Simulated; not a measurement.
Consider Al2SbP3.

Input

```
crystal:
  lattice:
    - [3.7111040131, 2.6e-09, 0.0]
    - [-1.8555520088, 3.2139103501, 0.0]
    - [0.0, 0.0, 8.9306241353]
  atoms:
    - { symbol: Al, position: [0.3333333333, 0.6666666667, 0.8440397259] }
    - { symbol: Al, position: [0.6666666667, 0.3333333333, 0.1559602741] }
    - { symbol: Sb, position: [0.0, 0.0, 0.5] }
    - { symbol: P, position: [0.3333333333, 0.6666666667, 0.3107322251] }
    - { symbol: P, position: [0.6666666667, 0.3333333333, 0.6892677749] }
    - { symbol: P, position: [0.0, 0.0, 0.0] }
kpoints:
  mp_grid: { grid: [12, 12, 4] }
hamiltonian:
  xc: r2scan
  dispersion: rvv10
scf:
  occupations: { method: fermi_dirac, width: 0.03 }
relax:
  f_tol: 0.01
  cell: {}
  max_steps: 120
output:
  write_density: true
  write_potential: true
  elf: true
  volumetric_format: npy
```

Launched as:

```sh
dft run input.yaml --threads 2 --pin off --max-ram 2211MiB --backend cpu --events-out ev --progress --plain --runs-dir out
```

Below, planes, directions and counts refer to the conventional cell (a = 3.70 Å, b = 3.70 Å, c = 9.05 Å, α = 90.00°, β = 90.00°, γ = 120.00°).

The fields are those of the run's last geometry, not of the input's.

Space group P-3m1; a cell that goes back to a database of computed crystals (as listed there, or changed since), not necessarily the ambient phase; started from the Sn2GeTe3-164 prototype, which need not be the ambient phase.

Level of theory: DFT, r2SCAN+rVV10, plane waves, PAW.

Q: What will maps of the valence pseudo-density and electron localisation function show?

A: Al–P (2.55 Å): the density is about 0.37 e/Å³ at the midpoint; the ELF peaks at about 0.90 in the valence shell of P, 0.9 Å from its nucleus, and is about 0.85 at the midpoint.
Sb–P (2.74 Å): ρ at the midpoint is about 0.37 e/Å³; the ELF peaks at about 0.80 in the valence shell of P, 0.9 Å from its nucleus, and is about 0.60 at the midpoint.

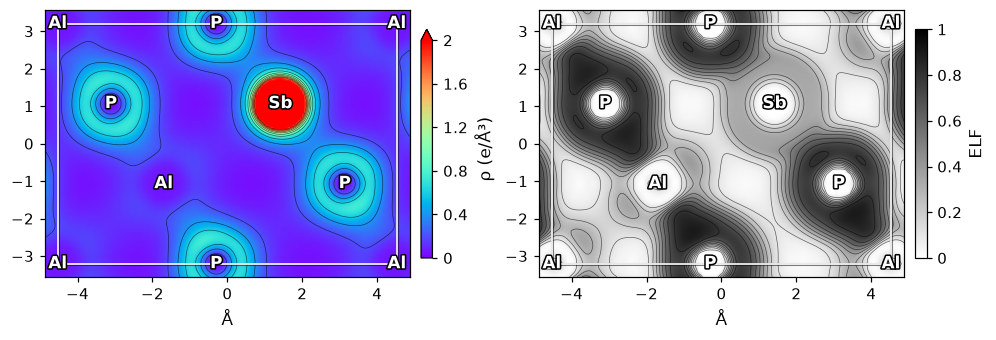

Computed valence pseudo-density and electron localisation function on the (110) plane of the conventional cell, in this order. 

The density is the valence pseudo-density of a PAW calculation; it isn't the true density close to the nuclei.

Run time: the r2SCAN+rVV10 relaxation behind this (6 atoms in its input) took 55 s (wall time) on 2 threads of Arm Neoverse V2, with a peak memory of 0.85 GiB. The host was shared, so the time is rough. The program was a development build.
